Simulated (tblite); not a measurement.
# Geometry relaxation, with input and output: C6H12BrF

C6H12BrF, computed with GFN2-xTB geometry optimisation, gas phase (tblite 0.8.0).

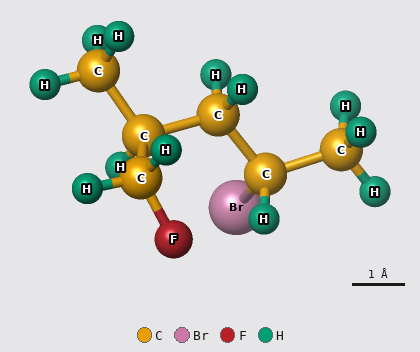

Figure 1. The structure as given in the input (ball-and-stick view, seen at a tilt).

**Results in brief**

| quantity | value |
| --- | --- |
| outcome | converged |
| total energy | −756.4202 eV |
| hardware | 1 CPU thread, shared host |
| wall time | 0.66 s |
| peak memory | 0.8 GiB |

**The input**
```
{"job": {"xc": "GFN2-xTB", "basis": "xTB", "kind": "relax"}, "charge": 0, "multiplicity": 1}
C      2.770300    -0.445300    -0.133400
C      1.347100    -0.381400    -0.718800
Br     1.465300     0.533400    -2.435700
C      0.396600     0.373500     0.217800
C     -1.104300     0.295900    -0.134600
C     -1.885800     1.320900     0.687900
C     -1.698300    -1.089300     0.082800
F     -1.120600    -1.981000    -0.755700
H      3.452300    -0.964000    -0.810900
H      3.162300     0.558800     0.051900
H      2.764000    -0.985500     0.817800
H      1.009500    -1.402800    -0.927600
H      0.699000     1.421400     0.283100
H      0.521100    -0.028300     1.242200
H     -1.233300     0.565000    -1.196800
H     -1.510700     2.336300     0.521000
H     -1.790200     1.116800     1.765500
H     -2.945800     1.303000     0.430000
H     -1.533700    -1.439500     1.116100
H     -2.770100    -1.097500    -0.105600
```

The first line tells a small driver script what to run in tblite; the rest is the geometry in Å.

Launched with:
```bash
OMP_NUM_THREADS=1 python <driver script> task.json out
```

**What the program printed**
```
step      E/eV     max force
  0    -756.34667    0.848
  1    -756.38047    0.435
  2    -756.39098    0.218
  3    -756.39571    0.173
  4    -756.39981    0.180
  5    -756.40305    0.165
  6    -756.40507    0.089
  7    -756.40654    0.090
  8    -756.40798    0.109
  9    -756.40945    0.136
 10    -756.41061    0.093
 11    -756.41136    0.070
 12    -756.41187    0.048
 13    -756.41231    0.063
 14    -756.41266    0.048
 15    -756.41292    0.034
 16    -756.41292    0.034
 17    -756.41302    0.023
 18    -756.41321    0.026
 19    -756.41327    0.027
 20    -756.41346    0.026
 21    -756.41364    0.033
 22    -756.41396    0.049
 23    -756.41432    0.045
 24    -756.41472    0.048
 25    -756.41507    0.038
 26    -756.41541    0.054
 27    -756.41573    0.054
 28    -756.41601    0.036
 29    -756.41622    0.037
 30    -756.41639    0.034
 31    -756.41656    0.035
 32    -756.41673    0.026
 33    -756.41685    0.022
 34    -756.41693    0.017
 35    -756.41698    0.019
 36    -756.41703    0.016
 37    -756.41709    0.018
 38    -756.41715    0.018
 39    -756.41721    0.017
 40    -756.41725    0.011
 41    -756.41727    0.010
 42    -756.41729    0.011
 43    -756.41732    0.016
 44    -756.41736    0.016
 45    -756.41740    0.017
 46    -756.41744    0.017
 47    -756.41750    0.021
 48    -756.41756    0.020
 49    -756.41763    0.019
 50    -756.41771    0.020
 51    -756.41781    0.023
 52    -756.41791    0.027
 53    -756.41801    0.021
 54    -756.41808    0.021
 55    -756.41814    0.019
 56    -756.41818    0.015
 57    -756.41821    0.014
 58    -756.41824    0.011
 59    -756.41827    0.013
 60    -756.41830    0.017
 61    -756.41834    0.018
 62    -756.41840    0.017
 63    -756.41847    0.021
 64    -756.41856    0.023
 65    -756.41868    0.027
 66    -756.41881    0.028
 67    -756.41893    0.025
 68    -756.41903    0.019
 69    -756.41910    0.020
 70    -756.41917    0.022
 71    -756.41924    0.018
 72    -756.41929    0.016
 73    -756.41934    0.016
 74    -756.41940    0.019
 75    -756.41948    0.020
 76    -756.41956    0.017
 77    -756.41964    0.017
 78    -756.41968    0.017
 79    -756.41973    0.016
 80    -756.41977    0.014
 81    -756.41981    0.013
 82    -756.41985    0.014
 83    -756.41988    0.012
 84    -756.41990    0.009
 85    -756.41991    0.009
 86    -756.41993    0.008
 87    -756.41994    0.009
 88    -756.41996    0.007
 89    -756.41997    0.007
 90    -756.41998    0.007
 91    -756.41999    0.008
 92    -756.42000    0.007
 93    -756.42001    0.007
 94    -756.42002    0.007
 95    -756.42004    0.010
 96    -756.42006    0.014
 97    -756.42009    0.015
 98    -756.42013    0.012
 99    -756.42015    0.013
100    -756.42018    0.012
101    -756.42019    0.009
102    -756.42021    0.009
103    -756.42022    0.006
104    -756.42022    0.005
105    -756.42023    0.005
106    -756.42023    0.004
```

**Trajectory as extended XYZ (Å, eV, eV/Å), 12 frames, from step=0 to step=106**
```
20
Properties=species:S:1:pos:R:3:forces:R:3 step=0 energy=-756.34667
C     2.7703   -0.4453   -0.1334   -0.2210   0.0330   0.0430
C     1.3471   -0.3814   -0.7188    0.4870  -0.1220   0.6830
Br    1.4653    0.5334   -2.4357   -0.1360   0.0880  -0.2290
C     0.3966    0.3735    0.2178   -0.1230  -0.3740   0.4300
C    -1.1043    0.2959   -0.1346    0.1480   0.6120  -0.2850
C    -1.8858    1.3209    0.6879    0.0190   0.1670   0.4400
C    -1.6983   -1.0893    0.0828    0.0780   0.3680   0.6510
F    -1.1206   -1.9810   -0.7557    0.0550  -0.6170  -0.3210
H     3.4523   -0.9640   -0.8109   -0.1470   0.0950   0.0390
H     3.1623    0.5588    0.0519   -0.0880  -0.1280  -0.0750
H     2.7640   -0.9855    0.8178   -0.0660   0.0520  -0.1480
H     1.0095   -1.4028   -0.9276   -0.0420   0.2870  -0.0350
H     0.6990    1.4214    0.2831   -0.0190   0.0080  -0.2130
H     0.5211   -0.0283    1.2422    0.0120  -0.0340  -0.3540
H    -1.2333    0.5650   -1.1968    0.0950  -0.1570   0.1420
H    -1.5107    2.3363    0.5210   -0.0680  -0.2750  -0.0730
H    -1.7902    1.1168    1.7655   -0.0460  -0.0160  -0.3590
H    -2.9458    1.3030    0.4300    0.1450  -0.0150   0.0180
H    -1.5337   -1.4395    1.1161    0.1080   0.0080  -0.1740
H    -2.7701   -1.0975   -0.1056   -0.1920   0.0210  -0.1810
20
Properties=species:S:1:pos:R:3:forces:R:3 step=9 energy=-756.40945
C     2.7599   -0.4386   -0.1225    0.0200  -0.0090  -0.0200
C     1.3525   -0.3741   -0.6914   -0.0010  -0.0480   0.1270
Br    1.4216    0.5423   -2.4367   -0.0280   0.0410  -0.0290
C     0.3985    0.3683    0.2381    0.0120   0.0150  -0.0140
C    -1.0871    0.3050   -0.1427    0.0150   0.0310   0.0060
C    -1.8759    1.3200    0.6885   -0.0080  -0.0100  -0.0260
C    -1.6894   -1.0814    0.0874    0.0170   0.0340  -0.0360
F    -1.1511   -2.0293   -0.7518   -0.0250   0.0290   0.0190
H     3.4248   -0.9534   -0.8136    0.0130   0.0170   0.0080
H     3.1553    0.5616    0.0562   -0.0380  -0.0370  -0.0050
H     2.7584   -0.9864    0.8212   -0.0320   0.0370  -0.0640
H     0.9920   -1.3755   -0.9244    0.0000   0.0030   0.0110
H     0.7029    1.4191    0.2672   -0.0150  -0.0370   0.0670
H     0.5206   -0.0485    1.2434    0.0120   0.0350  -0.0140
H    -1.1973    0.5552   -1.2029    0.0200  -0.0110  -0.0210
H    -1.5078    2.3277    0.5115    0.0180  -0.0360  -0.0140
H    -1.7835    1.1027    1.7511    0.0260  -0.0160  -0.0160
H    -2.9316    1.2975    0.4290    0.0070  -0.0190  -0.0250
H    -1.5034   -1.4300    1.1091   -0.0240  -0.0110   0.0020
H    -2.7646   -1.0716   -0.1196    0.0110  -0.0090   0.0440
20
Properties=species:S:1:pos:R:3:forces:R:3 step=19 energy=-756.41327
C     2.7584   -0.4376   -0.1268    0.0070   0.0010  -0.0030
C     1.3497   -0.3743   -0.6848   -0.0050  -0.0010   0.0130
Br    1.4006    0.5510   -2.4318   -0.0030   0.0060  -0.0020
C     0.4012    0.3684    0.2463   -0.0080  -0.0060   0.0070
C    -1.0799    0.3043   -0.1465   -0.0020  -0.0100   0.0010
C    -1.8722    1.3167    0.6793   -0.0010   0.0010  -0.0070
C    -1.6880   -1.0787    0.0870    0.0020   0.0090   0.0040
F    -1.1616   -2.0314   -0.7530   -0.0160   0.0190   0.0100
H     3.4261   -0.9476   -0.8176    0.0080   0.0050  -0.0140
H     3.1472    0.5627    0.0563    0.0020   0.0060  -0.0010
H     2.7533   -0.9861    0.8142    0.0090  -0.0050  -0.0030
H     0.9858   -1.3743   -0.9175    0.0020  -0.0010   0.0010
H     0.7052    1.4181    0.2871    0.0010  -0.0110   0.0140
H     0.5199   -0.0477    1.2515    0.0000  -0.0130   0.0030
H    -1.1800    0.5499   -1.2091    0.0030  -0.0090   0.0010
H    -1.5016    2.3225    0.5030    0.0000   0.0090  -0.0100
H    -1.7758    1.0947    1.7403   -0.0060   0.0090   0.0060
H    -2.9268    1.2903    0.4180   -0.0060   0.0040  -0.0160
H    -1.5013   -1.4269    1.1095   -0.0030  -0.0070  -0.0150
H    -2.7654   -1.0631   -0.1087    0.0160  -0.0060   0.0110
20
Properties=species:S:1:pos:R:3:forces:R:3 step=28 energy=-756.41601
C     2.7687   -0.4336   -0.1370   -0.0040   0.0130   0.0040
C     1.3520   -0.3765   -0.6771   -0.0180   0.0060   0.0250
Br    1.3867    0.5619   -2.4185   -0.0140   0.0030   0.0090
C     0.4019    0.3515    0.2665   -0.0180   0.0060   0.0030
C    -1.0788    0.3015   -0.1367   -0.0010  -0.0300   0.0060
C    -1.8785    1.3302    0.6631    0.0180  -0.0140  -0.0140
C    -1.6931   -1.0788    0.0979   -0.0010  -0.0050  -0.0050
F    -1.1780   -2.0185   -0.7639   -0.0270  -0.0120   0.0200
H     3.4329   -0.9226   -0.8467   -0.0060  -0.0040   0.0040
H     3.1489    0.5680    0.0557    0.0000   0.0200   0.0010
H     2.7860   -0.9951    0.7962   -0.0060  -0.0130  -0.0100
H     0.9930   -1.3779   -0.9132    0.0000   0.0090  -0.0070
H     0.7099    1.3984    0.3328    0.0090  -0.0020  -0.0010
H     0.5137   -0.0872    1.2634    0.0030  -0.0050  -0.0150
H    -1.1687    0.5310   -1.2047    0.0150   0.0120   0.0290
H    -1.5030    2.3326    0.4767    0.0100  -0.0020  -0.0160
H    -1.8016    1.1277    1.7298   -0.0030  -0.0090  -0.0100
H    -2.9286    1.3026    0.3819    0.0130   0.0040   0.0030
H    -1.4954   -1.4446    1.1123    0.0110   0.0190  -0.0180
H    -2.7733   -1.0597   -0.0815    0.0190   0.0030  -0.0060
20
Properties=species:S:1:pos:R:3:forces:R:3 step=38 energy=-756.41715
C     2.7698   -0.4280   -0.1407    0.0030   0.0010  -0.0010
C     1.3504   -0.3746   -0.6726   -0.0030  -0.0040   0.0080
Br    1.3700    0.5734   -2.4092    0.0010   0.0050   0.0030
C     0.4022    0.3435    0.2784   -0.0100   0.0030  -0.0060
C    -1.0751    0.2953   -0.1342   -0.0050   0.0110   0.0070
C    -1.8758    1.3321    0.6527    0.0030   0.0030  -0.0040
C    -1.6954   -1.0813    0.1015    0.0030   0.0100   0.0000
F    -1.1940   -2.0260   -0.7622    0.0020  -0.0040   0.0080
H     3.4319   -0.9079   -0.8584    0.0050  -0.0010  -0.0010
H     3.1456    0.5743    0.0584   -0.0040   0.0030   0.0050
H     2.7944   -1.0000    0.7859   -0.0020   0.0010  -0.0030
H     0.9932   -1.3757   -0.9124    0.0010  -0.0010  -0.0080
H     0.7119    1.3893    0.3551   -0.0020  -0.0070   0.0070
H     0.5122   -0.1071    1.2703    0.0010   0.0050  -0.0170
H    -1.1551    0.5268   -1.2021    0.0020  -0.0160   0.0090
H    -1.4927    2.3306    0.4584    0.0010  -0.0080   0.0060
H    -1.8088    1.1373    1.7217    0.0000   0.0000  -0.0180
H    -2.9238    1.3086    0.3629    0.0120   0.0020   0.0060
H    -1.4900   -1.4452    1.1146   -0.0110  -0.0010  -0.0050
H    -2.7760   -1.0545   -0.0712    0.0040  -0.0020   0.0040
20
Properties=species:S:1:pos:R:3:forces:R:3 step=48 energy=-756.41756
C     2.7690   -0.4245   -0.1421    0.0050  -0.0010  -0.0030
C     1.3502   -0.3724   -0.6751    0.0060  -0.0030  -0.0030
Br    1.3666    0.5882   -2.4050    0.0090   0.0030   0.0000
C     0.4015    0.3382    0.2802   -0.0020  -0.0080  -0.0050
C    -1.0747    0.2906   -0.1348   -0.0020   0.0160   0.0110
C    -1.8711    1.3346    0.6463   -0.0070   0.0010   0.0050
C    -1.6991   -1.0828    0.1081    0.0010   0.0100  -0.0040
F    -1.1959   -2.0327   -0.7487    0.0040  -0.0100   0.0040
H     3.4342   -0.8974   -0.8614    0.0070   0.0070  -0.0050
H     3.1385    0.5789    0.0644    0.0070  -0.0060   0.0030
H     2.7952   -1.0029    0.7805   -0.0060   0.0060  -0.0020
H     0.9956   -1.3727   -0.9227   -0.0030   0.0020   0.0000
H     0.7114    1.3836    0.3662   -0.0090  -0.0160  -0.0030
H     0.5117   -0.1200    1.2681   -0.0030   0.0030  -0.0050
H    -1.1523    0.5115   -1.2051   -0.0030   0.0060   0.0170
H    -1.4802    2.3308    0.4544   -0.0020  -0.0190   0.0000
H    -1.8083    1.1376    1.7150   -0.0010   0.0100  -0.0070
H    -2.9186    1.3189    0.3551    0.0070   0.0000  -0.0050
H    -1.5002   -1.4438    1.1235   -0.0050   0.0100  -0.0010
H    -2.7786   -1.0529   -0.0698   -0.0050  -0.0090   0.0020
20
Properties=species:S:1:pos:R:3:forces:R:3 step=57 energy=-756.41821
C     2.7705   -0.4187   -0.1459    0.0010  -0.0050   0.0010
C     1.3529   -0.3691   -0.6837    0.0040   0.0040   0.0010
Br    1.3734    0.6168   -2.3990   -0.0060   0.0030  -0.0040
C     0.3995    0.3241    0.2799    0.0020  -0.0010   0.0000
C    -1.0776    0.2822   -0.1332    0.0030   0.0130   0.0020
C    -1.8659    1.3384    0.6395   -0.0030  -0.0010  -0.0010
C    -1.7088   -1.0859    0.1202    0.0040   0.0090   0.0000
F    -1.1940   -2.0488   -0.7152    0.0050  -0.0040   0.0050
H     3.4434   -0.8755   -0.8686   -0.0030  -0.0020  -0.0010
H     3.1331    0.5837    0.0774   -0.0060  -0.0060  -0.0020
H     2.7951   -1.0090    0.7690    0.0050  -0.0060  -0.0010
H     1.0028   -1.3673   -0.9466    0.0040   0.0070   0.0040
H     0.7071    1.3686    0.3800   -0.0010  -0.0060   0.0030
H     0.5108   -0.1473    1.2613    0.0000   0.0010  -0.0010
H    -1.1553    0.4977   -1.2043    0.0020   0.0000   0.0020
H    -1.4580    2.3272    0.4454   -0.0120  -0.0070   0.0030
H    -1.8138    1.1465    1.7098    0.0010   0.0030  -0.0100
H    -2.9108    1.3368    0.3394    0.0030  -0.0050   0.0020
H    -1.5238   -1.4311    1.1435   -0.0030   0.0030   0.0030
H    -2.7860   -1.0586   -0.0717    0.0000  -0.0010  -0.0040
20
Properties=species:S:1:pos:R:3:forces:R:3 step=67 energy=-756.41893
C     2.7731   -0.4206   -0.1535   -0.0080  -0.0020  -0.0010
C     1.3558   -0.3622   -0.6919    0.0000   0.0050   0.0000
Br    1.3712    0.6529   -2.3916    0.0110  -0.0040   0.0110
C     0.4007    0.3142    0.2829    0.0060  -0.0020   0.0030
C    -1.0760    0.2796   -0.1333    0.0080   0.0130   0.0000
C    -1.8670    1.3406    0.6305    0.0050  -0.0020  -0.0040
C    -1.7136   -1.0827    0.1333    0.0040   0.0130   0.0030
F    -1.1709   -2.0680   -0.6568    0.0000   0.0010   0.0050
H     3.4491   -0.8613   -0.8838   -0.0120   0.0170  -0.0030
H     3.1308    0.5783    0.0934    0.0080  -0.0140  -0.0090
H     2.7986   -1.0316    0.7480   -0.0070   0.0040  -0.0050
H     1.0081   -1.3566   -0.9722   -0.0070   0.0100   0.0070
H     0.7092    1.3563    0.4037   -0.0020  -0.0090   0.0000
H     0.5104   -0.1770    1.2546    0.0020   0.0070   0.0040
H    -1.1502    0.4895   -1.2055    0.0020  -0.0070  -0.0040
H    -1.4622    2.3303    0.4341   -0.0010  -0.0170  -0.0050
H    -1.8173    1.1528    1.7017   -0.0140   0.0110  -0.0150
H    -2.9103    1.3337    0.3237    0.0100   0.0010   0.0230
H    -1.5603   -1.3956    1.1721   -0.0050  -0.0150  -0.0010
H    -2.7844   -1.0619   -0.0923    0.0010  -0.0080  -0.0090
20
Properties=species:S:1:pos:R:3:forces:R:3 step=77 energy=-756.41964
C     2.7738   -0.4233   -0.1636   -0.0050   0.0000  -0.0030
C     1.3559   -0.3507   -0.6967   -0.0030   0.0010  -0.0080
Br    1.3778    0.6959   -2.3776   -0.0100   0.0000   0.0140
C     0.4017    0.3064    0.2915    0.0090  -0.0050   0.0020
C    -1.0740    0.2743   -0.1296    0.0110  -0.0040  -0.0020
C    -1.8671    1.3439    0.6191    0.0080  -0.0060  -0.0040
C    -1.7184   -1.0828    0.1476    0.0020   0.0020   0.0040
F    -1.1414   -2.0885   -0.5912   -0.0030   0.0060   0.0020
H     3.4461   -0.8421   -0.9100   -0.0020  -0.0030   0.0120
H     3.1330    0.5687    0.1070    0.0050  -0.0120   0.0050
H     2.8002   -1.0589    0.7206    0.0100   0.0070  -0.0060
H     1.0042   -1.3384   -0.9942   -0.0010   0.0010  -0.0080
H     0.7109    1.3454    0.4331   -0.0170   0.0000  -0.0010
H     0.5122   -0.2042    1.2530    0.0010   0.0050   0.0060
H    -1.1404    0.4724   -1.2047   -0.0090   0.0040   0.0020
H    -1.4608    2.3298    0.4097   -0.0100   0.0000  -0.0040
H    -1.8213    1.1706    1.6926    0.0060   0.0070  -0.0030
H    -2.9103    1.3313    0.3131    0.0040   0.0100   0.0010
H    -1.6083   -1.3673    1.2000    0.0030  -0.0080  -0.0010
H    -2.7791   -1.0718   -0.1226    0.0020  -0.0070  -0.0060
20
Properties=species:S:1:pos:R:3:forces:R:3 step=86 energy=-756.41993
C     2.7745   -0.4258   -0.1673   -0.0040   0.0020  -0.0010
C     1.3556   -0.3462   -0.6970   -0.0010   0.0030  -0.0050
Br    1.3745    0.7156   -2.3679   -0.0010   0.0040   0.0050
C     0.4014    0.3033    0.2963    0.0040   0.0010   0.0000
C    -1.0737    0.2709   -0.1269    0.0050  -0.0050  -0.0020
C    -1.8658    1.3462    0.6143    0.0010  -0.0040  -0.0030
C    -1.7197   -1.0850    0.1523   -0.0010   0.0020   0.0000
F    -1.1299   -2.0950   -0.5702    0.0020   0.0010  -0.0040
H     3.4445   -0.8388   -0.9187   -0.0010  -0.0030   0.0050
H     3.1365    0.5624    0.1124    0.0020   0.0000   0.0010
H     2.8037   -1.0692    0.7110   -0.0030   0.0000  -0.0020
H     1.0019   -1.3302   -1.0043    0.0040  -0.0020   0.0000
H     0.7048    1.3431    0.4427    0.0060   0.0030  -0.0020
H     0.5140   -0.2102    1.2559   -0.0060  -0.0030   0.0000
H    -1.1390    0.4659   -1.2026    0.0000  -0.0010  -0.0010
H    -1.4610    2.3306    0.3951   -0.0010   0.0010  -0.0030
H    -1.8177    1.1830    1.6891    0.0020   0.0030   0.0020
H    -2.9092    1.3321    0.3098   -0.0050   0.0000   0.0030
H    -1.6247   -1.3629    1.2078    0.0040   0.0020   0.0040
H    -2.7758   -1.0789   -0.1348   -0.0070  -0.0020   0.0020
20
Properties=species:S:1:pos:R:3:forces:R:3 step=96 energy=-756.42006
C     2.7742   -0.4270   -0.1685   -0.0050  -0.0010   0.0020
C     1.3560   -0.3427   -0.6989   -0.0030   0.0020  -0.0050
Br    1.3749    0.7331   -2.3610    0.0030  -0.0030   0.0020
C     0.4008    0.3005    0.2975    0.0050   0.0030   0.0010
C    -1.0743    0.2695   -0.1268    0.0050  -0.0130  -0.0010
C    -1.8655    1.3479    0.6108    0.0030  -0.0050  -0.0070
C    -1.7200   -1.0857    0.1563   -0.0040  -0.0070  -0.0010
F    -1.1256   -2.0974   -0.5606    0.0040   0.0000   0.0010
H     3.4439   -0.8391   -0.9206    0.0000   0.0020   0.0030
H     3.1387    0.5588    0.1165    0.0010  -0.0010   0.0000
H     2.7995   -1.0748    0.7065    0.0030  -0.0010   0.0040
H     1.0039   -1.3251   -1.0131   -0.0060   0.0020  -0.0050
H     0.7054    1.3391    0.4489   -0.0020   0.0100   0.0020
H     0.5115   -0.2171    1.2550    0.0030  -0.0060  -0.0020
H    -1.1390    0.4603   -1.2033   -0.0010   0.0030   0.0020
H    -1.4635    2.3310    0.3817    0.0000   0.0060   0.0010
H    -1.8120    1.1927    1.6865    0.0030   0.0030   0.0000
H    -2.9104    1.3298    0.3115   -0.0050  -0.0020   0.0020
H    -1.6287   -1.3592    1.2134    0.0060   0.0020  -0.0010
H    -2.7750   -1.0840   -0.1348   -0.0070   0.0060   0.0020
20
Properties=species:S:1:pos:R:3:forces:R:3 step=106 energy=-756.42023
C     2.7719   -0.4304   -0.1674    0.0000   0.0000  -0.0010
C     1.3558   -0.3375   -0.7019    0.0000   0.0010  -0.0010
Br    1.3833    0.7504   -2.3554    0.0010   0.0010   0.0000
C     0.4002    0.3002    0.2973    0.0010   0.0010   0.0010
C    -1.0746    0.2680   -0.1276    0.0000  -0.0030   0.0010
C    -1.8655    1.3487    0.6070    0.0010  -0.0010  -0.0010
C    -1.7186   -1.0871    0.1596   -0.0020  -0.0030   0.0000
F    -1.1231   -2.0991   -0.5560   -0.0030   0.0010   0.0010
H     3.4418   -0.8442   -0.9183    0.0020   0.0000   0.0000
H     3.1405    0.5531    0.1203    0.0000  -0.0010   0.0010
H     2.7924   -1.0797    0.7068   -0.0010  -0.0010  -0.0010
H     1.0001   -1.3158   -1.0249    0.0010   0.0000   0.0000
H     0.7026    1.3386    0.4554    0.0010   0.0040  -0.0010
H     0.5116   -0.2238    1.2513    0.0010   0.0010   0.0020
H    -1.1397    0.4560   -1.2046    0.0000   0.0000   0.0020
H    -1.4723    2.3323    0.3643   -0.0010   0.0000   0.0000
H    -1.7995    1.2052    1.6837    0.0000  -0.0020  -0.0010
H    -2.9136    1.3209    0.3194    0.0010  -0.0010  -0.0010
H    -1.6239   -1.3578    1.2172    0.0000   0.0010  -0.0020
H    -2.7744   -1.0872   -0.1291    0.0000   0.0010   0.0010
```

Hardware used: one thread of Intel Xeon Platinum 8581C. The machine was shared with other jobs.
